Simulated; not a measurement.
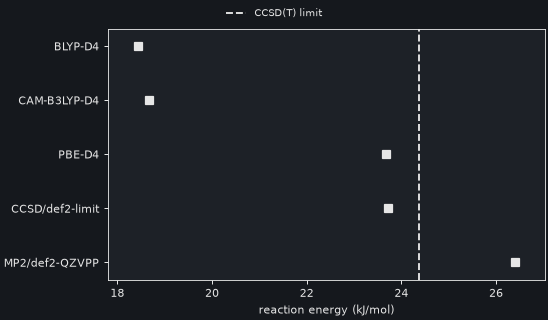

Electronic reaction energy of CH₅BFN (CNBF) + SiNH₄OF (N[SiH](O)F) → CH₆FNOSi (CO[SiH](N)F) + BNH₃F (NBF) (SMILES in brackets) at several levels (functionals in def2-TZVPP unless a basis is named), isolated molecules at PBE0-D4 triple-zeta geometries, minima by their frequencies, no zero-point or thermal terms. The line is frozen-core CCSD(T) at the basis limit (MP2 extrapolated from triple and quadruple zeta, plus CCSD(T) less MP2 in a smaller set). The distance of MP2/def2-QZVPP to the limit includes basis error.

Question: Which level comes closest to the line (CCSD(T) limit), and which misses most?

Answer: Closest CCSD/def2-limit (23.7 kJ/mol) and PBE-D4 (23.7 kJ/mol), against 24.4 kJ/mol; farthest BLYP-D4 (18.4 kJ/mol).

Question: What do zero-point energy and temperature add?

Answer: Zero-point change −1.1 kJ/mol; at 298.15 K and 1 bar the CCSD(T) limit plus thermal terms gives an enthalpy of reaction of 24.7 and a free energy of 20.7 kJ/mol (harmonic PBE0-D4 modes, ideal gas).

Caveats: one conformer of each flexible molecule.
